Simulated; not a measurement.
**Geometry relaxation of ZnNO (part 1 of 3)**

The run: geometry relaxation of ZnNO (slab, 3 atoms in the cell). Method and program: DFT PBE+D3(BJ), scalar-relativistic, plane waves, PAW, PAW set soft_1, spin-polarised.

The input holds or restrains some coordinates. Forces given for the steps count only the free coordinates. Figures and captions count atoms from 1; the log counts them from 0 in places.

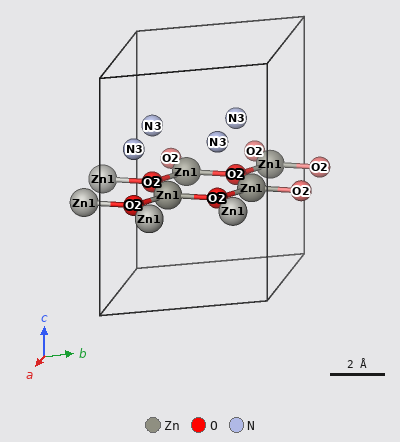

*The starting structure (ball-and-stick view of the 2 × 2 repeat of the cell, with the vacuum cut short, seen slightly off an axis; neighbours outside the cell are drawn fainter; atoms are numbered from 1 in the order of the input). An atom can appear more than once, as a periodic image.*

**Results in brief**

```csv
quantity,value
outcome,converged under the restraints of the input
electrons treated,23
free energy,−4265.3761 eV
"work function, top face",5.78 eV
"work function, bottom face",4.81 eV
Fermi energy,−2.478 eV
gap on the k-point mesh,0.64 eV
net moment of the cell,3.00 μB
integrated absolute moment,3.02 μB
final volume,143.70 Å³
work function (upper face),5.78 eV
"largest force (length of the vector) at the end, held atoms and coordinates included",0.165 eV/Å
hardware,"1 thread of AMD EPYC (Zen 5), 64 GiB of memory available, shared host"
wall time,14 s
peak memory,0.44 GiB
```

**Remarks**

The program warns: the exchange-correlation potential is rough where the density is thin.

**Input**
```yaml
crystal:
  lattice:
    - [3.2718507586, 0.0, 0.0]
    - [-1.6359253793, 2.8335058743, 0.0]
    - [0.0, 0.0, 15.5]
  atoms:
    - { symbol: Zn, position: [0.3333333333, 0.6666666667, 0.2580645161] }
    - { symbol: O, position: [0.6666666667, 0.3333333333, 0.2580645161] }
    - { symbol: "N", position: [0.6666666667, 1.3333333333, 0.3987096774], spin: 3.0 }
basis:
  ecutwfc: 420
kpoints:
  mp_grid: { grid: [9, 9, 1] }
hamiltonian:
  xc: pbe
  pseudopotentials: { kind: paw, paw: { folder: soft_1 } }
  dispersion: d3bj
scf:
  occupations: { method: gaussian, width: 0.05 }
output:
  forces: true
  eigenvalues: true
  populations: true
  write_density: true
  write_potential: true
  elf: true
  volumetric_format: npy
magnetization:
  spin_polarized: true
relax:
  adjacent_minimum: "off"
  f_tol: 0.025
  max_steps: 16
  constraints: [{ sites: [0, 1] }, { sites: [2], fix: xy }]
efield:
  axis: 3
  dipole_correction: true
  ramp_width: 0.04
```

Command:
```bash
dft run input.yaml --threads 1 --pin off --max-ram 3072MiB --backend cpu --events-out ev --progress --plain --runs-dir out
```

**The program's output**
```
Engine: dft, x86_64-unknown-linux-gnu
Pseudopotentials: kind: paw
Pseudopotential: Zn, paw, valence charge 12, recommended cutoff 420 eV (normal), [file]
Pseudopotential: O, paw, valence charge 6, recommended cutoff 420 eV (normal), [file]
Pseudopotential: N, paw, valence charge 5, recommended cutoff 420 eV (normal), [file]
Functional definition: PBE
  parameter kappa = 0.804
  parameter beta = 0.06672455060314922
  exchange = pbe_x(kappa = kappa, mu = beta*pi^2/3)
  correlation = pbe_c(beta = beta)
Crystal: 3 atoms, lattice volume = 143.698 Å³
Basis set: ecut = 420 eV, 2871 PW (Γ), exchange–correlation on 48×48×216 points (8 copies of the dense FFT grid, shifted against one another)
Bands: 17, of which v1, the nominal top of the filled ones, is band 12 counted from 1 (11 counted from 0)
Symmetry: 6 space group operations
k-points: 12 of 81 (time reversal used)
Non-local potential: Zn, projectors of the file, l = 0: 2, l = 1: 2, l = 2: 3, l = 3: 1
Non-local potential: O, projectors of the file, l = 0: 2, l = 1: 2, l = 2: 1
Non-local potential: N, projectors of the file, l = 0: 2, l = 1: 2, l = 2: 1
PAW form: soft (Blöchl's): semilocal exchange-correlation on the pseudo side does not see the compensation charge
PAW one-centre angular grid: Zn, 590 points (default); XC on 64 Gauss nodes
PAW one-centre angular grid: O, 110 points (default); XC on 64 Gauss nodes
PAW one-centre angular grid: N, 110 points (default); XC on 64 Gauss nodes
Starting moments: Σ|m| = 3 μB on 1 of 3 sites
Initial wavefunctions: pseudopotential atomic-orbital guess
Functional: x = pbe(κ = 0.804, μ = 0.2195149727645171), c = pbe(β = 0.06672455060314922)
SCF iter   1: F=—  HF=-4267.038610 eV  |F-HF|=—  |Δ(HF+E_count)|=         —  Δρ=3.73e-2 (↑3.73e-2 ↓3.12e-2)  dr2=7.44e0  dr2_m=3.57e-2  M=3.000 μB ∫|m|=3.003 μB  β_m=0.30  ethr=3.10e-3  p=-0.000 e·Å  D=-5.12e-6 V/Å  ΔV_dip=0.00 eV  dr2_dipole=6.32e-3  V_vac-E_F(+/−)=7.00/7.00 eV  ⟨swp⟩=6.2  Hψ=2474  notcnv=0
efield: sawtooth ramp at fractional position 0.8084 (placed from the atoms, in the widest stretch of the axis that holds none; the zero of the levels goes with the place), width 0.0400; the density the first Hamiltonian is built on has a dipole p = -0.000 e·Å; the dipole correction subtracts the counter field D = -5.12e-6 V/Å, which shifts the + side's vacuum level by +0.00 eV against the − side's; the planar-averaged density in the ramp window peaks in size at 6.1e-6 e/Å³
preconditioner: auto → none  [insulator: Δε(μ)=1.777 eV  Ē_g=11.961 eV  σ=0.050 eV  W_gap=1.00  n_scr=8 (ndim 8)  ℏωp=14.9 eV  f_vac=0.644  D(μ)=0.00/eV (n_scr^D=0)  ε∞_Penn≈2.5]
SCF iter   2: F=—  HF=-4265.176282 eV  |F-HF|=—  |Δ(HF+E_count)|=    1.86e0  Δρ=1.61e-2 (↑1.02e-2 ↓1.61e-2)  dr2=4.84e-1  dr2_m=7.05e-2  M=3.000 μB ∫|m|=3.011 μB  β_m=0.30  ethr=3.10e-3  p=-0.030 e·Å  D=-3.79e-2 V/Å  ΔV_dip=0.59 eV  dr2_dipole=4.47e-2  V_vac-E_F(+/−)=5.87/5.28 eV  ⟨swp⟩=3.3  Hψ=1066  notcnv=0  defer=32  κ⁻¹=1.0e0(r=1)
SCF iter   3: F=—  HF=-4265.113276 eV  |F-HF|=—  |Δ(HF+E_count)|=   6.30e-2  Δρ=7.21e-3 (↑6.90e-3 ↓7.21e-3)  dr2=1.43e-1  dr2_m=1.91e-2  M=3.000 μB ∫|m|=3.013 μB  β_m=1.00  ethr=2.10e-3  p=-0.104 e·Å  D=-1.31e-1 V/Å  ΔV_dip=2.02 eV  dr2_dipole=1.55e-3  V_vac-E_F(+/−)=6.34/4.31 eV  ⟨swp⟩=2.4  Hψ=732  notcnv=0  defer=32  κ⁻¹=3.7e-2(r=2)
SCF iter   4: F=—  HF=-4265.116188 eV  |F-HF|=—  |Δ(HF+E_count)|=   2.91e-3  Δρ=4.92e-3 (↑3.91e-3 ↓4.92e-3)  dr2=4.87e-2  dr2_m=2.61e-3  M=3.000 μB ∫|m|=3.024 μB  β_m=0.30  ethr=6.22e-4  p=-0.092 e·Å  D=-1.16e-1 V/Å  ΔV_dip=1.79 eV  dr2_dipole=1.65e-3  V_vac-E_F(+/−)=6.23/4.44 eV  ⟨swp⟩=2.2  Hψ=654  notcnv=0  defer=32  κ⁻¹=4.0e-3(r=3)
SCF iter   5: F=—  HF=-4265.112133 eV  |F-HF|=—  |Δ(HF+E_count)|=   4.05e-3  Δρ=1.54e-3 (↑1.54e-3 ↓1.19e-3)  dr2=4.22e-3  dr2_m=1.13e-3  M=3.000 μB ∫|m|=3.024 μB  β_m=1.20  ethr=2.12e-4  p=-0.113 e·Å  D=-1.43e-1 V/Å  ΔV_dip=2.21 eV  dr2_dipole=1.76e-4  V_vac-E_F(+/−)=6.35/4.14 eV  ⟨swp⟩=3.1  Hψ=789  notcnv=0  defer=32
Mixer restart at iter 5: flushing history
spin-set hold released at iteration 5 (site moments contracting): the magnetisation degrees of freedom join the quasi-Newton model from the next iteration; the mixer history was flushed
SCF iter   6: F=—  HF=-4265.113843 eV  |F-HF|=—  |Δ(HF+E_count)|=   1.71e-3  Δρ=9.12e-4 (↑6.28e-4 ↓9.12e-4)  dr2=1.60e-3  dr2_m=1.10e-4  M=3.000 μB ∫|m|=3.029 μB  β_m=1.20  ethr=1.83e-5  p=-0.108 e·Å  D=-1.37e-1 V/Å  ΔV_dip=2.12 eV  dr2_dipole=1.55e-4  V_vac-E_F(+/−)=6.33/4.21 eV  ⟨swp⟩=2.1  Hψ=778  notcnv=0  defer=32  κ⁻¹=1.0e0(r=1)
density mixer auto → broyden: gapped, with few screened modes (density of states about μ 0.47 of a free-electron gas's, 8 screened modes)
SCF iter   7: F=—  HF=-4265.113976 eV  |F-HF|=—  |Δ(HF+E_count)|=   1.33e-4  Δρ=4.98e-4 (↑4.56e-4 ↓4.98e-4)  dr2=5.45e-4  dr2_m=3.47e-6  M=3.000 μB ∫|m|=3.029 μB  β_m=1.20  ethr=6.98e-6  p=-0.112 e·Å  D=-1.41e-1 V/Å  ΔV_dip=2.19 eV  dr2_dipole=2.78e-6  V_vac-E_F(+/−)=6.36/4.16 eV  ⟨swp⟩=2.1  Hψ=557  notcnv=0  defer=32  κ⁻¹=9.1e-2(r=2)
SCF iter   8: F=—  HF=-4265.114514 eV  |F-HF|=—  |Δ(HF+E_count)|=   5.39e-4  Δρ=2.45e-4 (↑2.45e-4 ↓2.42e-4)  dr2=1.48e-4  dr2_m=9.79e-7  M=3.000 μB ∫|m|=3.030 μB  β_m=1.20  ethr=2.37e-6  p=-0.114 e·Å  D=-1.43e-1 V/Å  ΔV_dip=2.22 eV  dr2_dipole=6.75e-8  V_vac-E_F(+/−)=6.37/4.15 eV  ⟨swp⟩=2.0  Hψ=466  notcnv=0  defer=32  κ⁻¹=1.3e-2(r=3)
SCF iter   9: F=—  HF=-4265.114847 eV  |F-HF|=—  |Δ(HF+E_count)|=   3.33e-4  Δρ=7.12e-5 (↑5.70e-5 ↓7.12e-5)  dr2=1.29e-5  dr2_m=3.35e-7  M=3.000 μB ∫|m|=3.031 μB  β_m=1.20  ethr=6.43e-7  p=-0.114 e·Å  D=-1.44e-1 V/Å  ΔV_dip=2.23 eV  dr2_dipole=7.61e-8  V_vac-E_F(+/−)=6.37/4.15 eV  ⟨swp⟩=2.5  Hψ=636  notcnv=0  defer=32  κ⁻¹=1.6e-3(r=4)
SCF iter  10: F=-4265.114888 eV  HF=-4265.114884 eV  |F-HF|=3.69e-6  |Δ(HF+E_count)|=   3.75e-5  Δρ=2.24e-5 (↑2.24e-5 ↓1.52e-5)  dr2=8.35e-7  dr2_m=6.95e-8  M=3.000 μB ∫|m|=3.031 μB  ethr=5.59e-8  p=-0.114 e·Å  D=-1.44e-1 V/Å  ΔV_dip=2.23 eV  dr2_dipole=5.06e-8  V_vac-E_F(+/−)=6.37/4.14 eV  ⟨swp⟩=15.8  Hψ=3979  notcnv=0
SCF 1 converged in 10 iterations: F = -4265.114888 eV  dr2 = 8.35e-7
  greatest PAW one-centre occupation: 0.989 electrons in one spin orbital (limit 2), on the Zn atom at site 0 (counted from 0), in its partial waves of l = 2
relax step   1: F+E_penalty+E_count = -4265.11488807 eV  Δ(F+E_penalty+E_count) = +0.000e0 eV  max|allowed force component| = 1.240e0 eV/Å  Δτ_max = 0.0000 Å  (10 SCF iters, dr2 threshold 1.56e-5 eV, accepted)
Initial density: handed on by an earlier stage of this run
Starting moments: Σ|m| = 3 μB on 1 of 3 sites; this step starts from the density that it was given
Initial wavefunctions: those handed on with the density
iter 1 solved again at ethr=1.66e-4 eV; its pass at ethr=3.10e-3 eV (dr2=3.82e-2 eV) is discarded
SCF iter   1: F=—  HF=-4265.268682 eV  |F-HF|=—  |Δ(HF+E_count)|=         —  Δρ=4.46e-3 (↑3.79e-3 ↓4.46e-3)  dr2=3.55e-2  dr2_m=1.56e-2  M=3.000 μB ∫|m|=3.037 μB  β_m=1.20  ethr=1.66e-4  p=-0.114 e·Å  D=-1.44e-1 V/Å  ΔV_dip=2.23 eV  dr2_dipole=5.28e-3  V_vac-E_F(+/−)=6.55/4.32 eV  ⟨swp⟩=1.4  Hψ=1962  notcnv=0  defer=29
efield: sawtooth ramp at fractional position 0.8084 (handed on by an earlier solve), width 0.0400; the density the first Hamiltonian is built on has a dipole p = -0.114 e·Å; the dipole correction subtracts the counter field D = -1.44e-1 V/Å, which shifts the + side's vacuum level by +2.23 eV against the − side's; the planar-averaged density in the ramp window peaks in size at 4.6e-6 e/Å³
preconditioner: auto → none  [insulator: Δε(μ)=1.236 eV  Ē_g=11.462 eV  σ=0.050 eV  W_gap=1.00  n_scr=8 (ndim 8)  ℏωp=14.9 eV  f_vac=0.644  D(μ)=0.00/eV (n_scr^D=0)  ε∞_Penn≈2.7]
SCF iter   2: F=—  HF=-4265.279497 eV  |F-HF|=—  |Δ(HF+E_count)|=   1.08e-2  Δρ=1.98e-3 (↑1.35e-3 ↓1.98e-3)  dr2=5.25e-3  dr2_m=7.43e-4  M=3.000 μB ∫|m|=3.030 μB  β_m=1.20  ethr=1.54e-4  p=-0.087 e·Å  D=-1.09e-1 V/Å  ΔV_dip=1.69 eV  dr2_dipole=2.92e-4  V_vac-E_F(+/−)=6.34/4.65 eV  ⟨swp⟩=2.5  Hψ=817  notcnv=0  defer=29  κ⁻¹=1.0e0(r=1)
density mixer auto → broyden: gapped, with few screened modes (density of states about μ 0.29 of a free-electron gas's, 8 screened modes)
SCF iter   3: F=—  HF=-4265.280789 eV  |F-HF|=—  |Δ(HF+E_count)|=   1.29e-3  Δρ=9.90e-4 (↑9.84e-4 ↓9.90e-4)  dr2=1.28e-3  dr2_m=9.45e-6  M=3.000 μB ∫|m|=3.030 μB  β_m=1.20  ethr=2.28e-5  p=-0.092 e·Å  D=-1.16e-1 V/Å  ΔV_dip=1.80 eV  dr2_dipole=2.36e-6  V_vac-E_F(+/−)=6.38/4.58 eV  ⟨swp⟩=2.5  Hψ=829  notcnv=0  defer=30  κ⁻¹=2.0e-2(r=2)
SCF iter   4: F=—  HF=-4265.281447 eV  |F-HF|=—  |Δ(HF+E_count)|=   6.58e-4  Δρ=5.12e-4 (↑5.12e-4 ↓5.08e-4)  dr2=2.93e-4  dr2_m=2.21e-6  M=3.000 μB ∫|m|=3.029 μB  β_m=1.20  ethr=5.58e-6  p=-0.093 e·Å  D=-1.17e-1 V/Å  ΔV_dip=1.82 eV  dr2_dipole=4.18e-6  V_vac-E_F(+/−)=6.37/4.55 eV  ⟨swp⟩=2.0  Hψ=629  notcnv=0  defer=30  κ⁻¹=2.5e-3(r=3)
SCF iter   5: F=—  HF=-4265.281783 eV  |F-HF|=—  |Δ(HF+E_count)|=   3.36e-4  Δρ=1.72e-4 (↑1.72e-4 ↓1.69e-4)  dr2=3.48e-5  dr2_m=7.34e-7  M=3.000 μB ∫|m|=3.029 μB  β_m=1.20  ethr=1.27e-6  p=-0.092 e·Å  D=-1.16e-1 V/Å  ΔV_dip=1.80 eV  dr2_dipole=4.48e-7  V_vac-E_F(+/−)=6.35/4.55 eV  ⟨swp⟩=2.7  Hψ=625  notcnv=0  defer=30  κ⁻¹=6.6e-4(r=4)
SCF iter   6: F=-4265.281831 eV  HF=-4265.281824 eV  |F-HF|=6.29e-6  |Δ(HF+E_count)|=   4.17e-5  Δρ=6.45e-5 (↑5.32e-5 ↓6.45e-5)  dr2=4.23e-6  dr2_m=1.76e-7  M=3.000 μB ∫|m|=3.029 μB  ethr=1.51e-7  p=-0.092 e·Å  D=-1.16e-1 V/Å  ΔV_dip=1.80 eV  dr2_dipole=5.95e-8  V_vac-E_F(+/−)=6.35/4.55 eV  ⟨swp⟩=14.7  Hψ=3613  notcnv=0
SCF 2 converged in 6 iterations: F = -4265.281831 eV  dr2 = 4.23e-6
relax step   2: F+E_penalty+E_count = -4265.28183065 eV  Δ(F+E_penalty+E_count) = -1.669e-1 eV  max|allowed force component| = 5.493e-1 eV/Å  Δτ_max = 0.1950 Å  (6 SCF iters, dr2 threshold 9.61e-5 eV, accepted)
SCF iter   1: F=—  HF=-4265.337922 eV  |F-HF|=—  |Δ(HF+E_count)|=         —  Δρ=3.55e-3 (↑3.40e-3 ↓3.55e-3)  dr2=2.00e-2  dr2_m=1.23e-2  M=3.000 μB ∫|m|=3.033 μB  β_m=1.20  ethr=1.54e-3  p=-0.092 e·Å  D=-1.16e-1 V/Å  ΔV_dip=1.80 eV  dr2_dipole=2.94e-3  V_vac-E_F(+/−)=6.32/4.52 eV  ⟨swp⟩=4.0  Hψ=1403  notcnv=0  defer=26
efield: sawtooth ramp at fractional position 0.8084 (handed on by an earlier solve), width 0.0400; the density the first Hamiltonian is built on has a dipole p = -0.092 e·Å; the dipole correction subtracts the counter field D = -1.16e-1 V/Å, which shifts the + side's vacuum level by +1.80 eV against the − side's; the planar-averaged density in the ramp window peaks in size at 7.1e-6 e/Å³
preconditioner: auto → none  [insulator: Δε(μ)=1.216 eV  Ē_g=11.321 eV  σ=0.050 eV  W_gap=1.00  n_scr=8 (ndim 8)  ℏωp=14.9 eV  f_vac=0.632  D(μ)=0.00/eV (n_scr^D=0)  ε∞_Penn≈2.7]
SCF iter   2: F=—  HF=-4265.349863 eV  |F-HF|=—  |Δ(HF+E_count)|=   1.19e-2  Δρ=1.54e-3 (↑9.81e-4 ↓1.54e-3)  dr2=3.35e-3  dr2_m=4.50e-4  M=3.000 μB ∫|m|=3.027 μB  β_m=1.20  ethr=8.69e-5  p=-0.072 e·Å  D=-9.04e-2 V/Å  ΔV_dip=1.40 eV  dr2_dipole=4.78e-5  V_vac-E_F(+/−)=6.10/4.70 eV  ⟨swp⟩=2.2  Hψ=971  notcnv=0  defer=30  κ⁻¹=1.0e0(r=1)
density mixer auto → broyden: gapped, with few screened modes (density of states about μ 0.23 of a free-electron gas's, 8 screened modes)
SCF iter   3: F=—  HF=-4265.350825 eV  |F-HF|=—  |Δ(HF+E_count)|=   9.62e-4  Δρ=7.22e-4 (↑7.22e-4 ↓7.16e-4)  dr2=8.50e-4  dr2_m=3.88e-6  M=3.000 μB ∫|m|=3.027 μB  β_m=1.20  ethr=1.46e-5  p=-0.074 e·Å  D=-9.32e-2 V/Å  ΔV_dip=1.44 eV  dr2_dipole=8.01e-7  V_vac-E_F(+/−)=6.12/4.68 eV  ⟨swp⟩=2.5  Hψ=611  notcnv=0  defer=30  κ⁻¹=2.0e-2(r=2)
SCF iter   4: F=—  HF=-4265.351220 eV  |F-HF|=—  |Δ(HF+E_count)|=   3.96e-4  Δρ=3.72e-4 (↑3.72e-4 ↓3.71e-4)  dr2=1.81e-4  dr2_m=1.63e-6  M=3.000 μB ∫|m|=3.026 μB  β_m=1.20  ethr=3.70e-6  p=-0.073 e·Å  D=-9.25e-2 V/Å  ΔV_dip=1.43 eV  dr2_dipole=3.45e-6  V_vac-E_F(+/−)=6.11/4.67 eV  ⟨swp⟩=1.8  Hψ=570  notcnv=0  defer=30  κ⁻¹=2.9e-3(r=3)
SCF iter   5: F=—  HF=-4265.351437 eV  |F-HF|=—  |Δ(HF+E_count)|=   2.17e-4  Δρ=1.20e-4 (↑1.20e-4 ↓1.12e-4)  dr2=1.57e-5  dr2_m=3.43e-7  M=3.000 μB ∫|m|=3.025 μB  β_m=1.20  ethr=7.88e-7  p=-0.072 e·Å  D=-9.09e-2 V/Å  ΔV_dip=1.41 eV  dr2_dipole=9.48e-8  V_vac-E_F(+/−)=6.08/4.68 eV  ⟨swp⟩=2.0  Hψ=611  notcnv=0  defer=30  κ⁻¹=5.0e-4(r=4)
SCF iter   6: F=-4265.351461 eV  HF=-4265.351456 eV  |F-HF|=5.22e-6  |Δ(HF+E_count)|=   1.89e-5  Δρ=5.75e-5 (↑5.09e-5 ↓5.75e-5)  dr2=3.51e-6  dr2_m=6.86e-8  M=3.000 μB ∫|m|=3.025 μB  ethr=6.82e-8  p=-0.072 e·Å  D=-9.09e-2 V/Å  ΔV_dip=1.41 eV  dr2_dipole=1.21e-8  V_vac-E_F(+/−)=6.08/4.67 eV  ⟨swp⟩=14.0  Hψ=3428  notcnv=0
SCF 3 converged in 6 iterations: F = -4265.351461 eV  dr2 = 3.51e-6
relax step   3: F+E_penalty+E_count = -4265.35146081 eV  Δ(F+E_penalty+E_count) = -6.963e-2 eV  max|allowed force component| = 2.065e-1 eV/Å  Δτ_max = 0.1950 Å  (6 SCF iters, dr2 threshold 1.89e-5 eV, accepted)
```
